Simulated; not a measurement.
# K2BrCl: one candidate structure

Where does K2BrCl go from the start given, Na2ZnGe type (Cmcm, No. 63)?

Program: an electronic-structure code. Level of theory: DFT PBE, scalar-relativistic, plane waves, PAW. These are calculated values, not measurements.

## (1) The starting structure

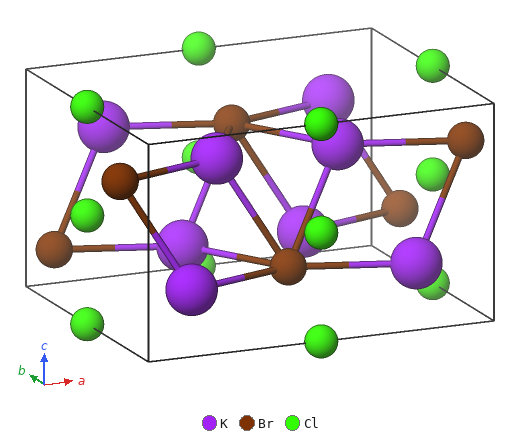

The starting structure, seen slightly off an axis (potassium purple, bromine brown, chlorine green). Atoms on the faces are drawn again on the opposite ones. The cell drawn here is the conventional one.

Structure file:

```cif
data_structure
_symmetry_space_group_name_H-M 'P 1'
_symmetry_Int_Tables_number 1
_cell_length_a 6.9038
_cell_length_b 6.9038
_cell_length_c 6.4288
_cell_angle_alpha 90.000
_cell_angle_beta 90.000
_cell_angle_gamma 77.820
_cell_volume 299.51
loop_
_atom_site_label
_atom_site_type_symbol
_atom_site_fract_x
_atom_site_fract_y
_atom_site_fract_z
_atom_site_occupancy
K1 K 0.03424 0.31534 0.25000 1
K2 K 0.96576 0.68466 0.75000 1
K3 K 0.31534 0.03424 0.75000 1
K4 K 0.68466 0.96576 0.25000 1
Br1 Br 0.23142 0.76858 0.25000 1
Br2 Br 0.76858 0.23142 0.75000 1
Cl1 Cl 0.50000 0.50000 0.00000 1
Cl2 Cl 0.50000 0.50000 0.50000 1
```

## (2) Quick check of gap, pressure and forces

Input file input.yaml:

```yaml
crystal:
  lattice:
    - [5.3720623016, -4.3362446276, 0.0]
    - [5.3720623016, 4.3362446276, 0.0]
    - [0.0, 0.0, 6.4288020434]
  atoms:
    - { symbol: K, position: [0.03424, 0.31534, 0.25] }
    - { symbol: K, position: [0.96576, 0.68466, 0.75] }
    - { symbol: K, position: [0.31534, 0.03424, 0.75] }
    - { symbol: K, position: [0.68466, 0.96576, 0.25] }
    - { symbol: Br, position: [0.23142, 0.76858, 0.25] }
    - { symbol: Br, position: [0.76858, 0.23142, 0.75] }
    - { symbol: Cl, position: [0.5, 0.5, 0.0] }
    - { symbol: Cl, position: [0.5, 0.5, 0.5] }
basis:
  ecutwfc: 420
kpoints:
  mp_grid: { grid: [4, 4, 4] }
hamiltonian:
  xc: pbe
scf:
  occupations: { method: gaussian, width: 0.1 }
  lower_state_search: "off"
output:
  forces: true
  stress: true
  eigenvalues: true
```

The run is started by

```sh
> dft run input.yaml --threads 1 --pin off --max-ram 2560MiB --backend cpu --events-out ev --progress --plain --runs-dir out
```

Log, shortened:

```text
Warning: RAYON_NUM_THREADS=1 ignored (pool sized by the plan → 1); use --threads N
[...]
Pseudopotentials: kind: paw
Pseudopotential: K, paw, valence charge 9, recommended cutoff 420 eV (normal), K.paw
Pseudopotential: Br, paw, valence charge 7, recommended cutoff 420 eV (normal), Br.paw
Pseudopotential: Cl, paw, valence charge 7, recommended cutoff 420 eV (normal), Cl.paw
Functional definition: PBE
[...]
Crystal: 8 atoms, lattice volume = 299.512 Å³
Basis set: ecut = 420 eV, 5855 PW (Γ), exchange–correlation on 96×96×90 points (8 copies of the dense FFT grid, shifted against one another)
Bands: 40, of which v1, the nominal top of the filled ones, is band 32 counted from 1 (31 counted from 0)
Symmetry: 8 space group operations
[...]
Entropy (-TS):   -0.001004 eV (-0.126 meV/atom)
Fermi energy:    3.719613 eV
[...]
--- Forces (eV/Å), atoms counted from 1 ---
  atom   1  K     -0.01968589     0.16939040     0.00000000
  atom   2  K      0.01968589    -0.16939040    -0.00000000
  atom   3  K     -0.01968589    -0.16939040    -0.00000000
  atom   4  K      0.01968589     0.16939040     0.00000000
  atom   5  Br     0.00000000     3.22263028     0.00000000
  atom   6  Br     0.00000000    -3.22263028    -0.00000000
  atom   7  Cl     0.00000000     0.00000000    -0.00000000
  atom   8  Cl     0.00000000     0.00000000    -0.00000000
[...]
--- Stress (GPa, compression-positive) ---
       -6.061015       0.000000      -0.000000
        0.000000       4.257542       0.000000
       -0.000000       0.000000       4.660567
  P = ⅓ Tr σ = 0.9524 GPa (9.524 kbar)
--- Band table (eV; the first three rows and the last of 21) ---
[...]
```

Run time: 14 s. Hardware: 1 thread of Arm Neoverse V1, shared host; peak memory 0.54 GiB.

The probe gives pressure 1.0 GPa, largest force 3.22 eV/Å, gap on this mesh 0.24 eV. Stress or forces are large, so a loose relaxation on a coarse mesh comes first.

(Continued in part 2 of 4.)
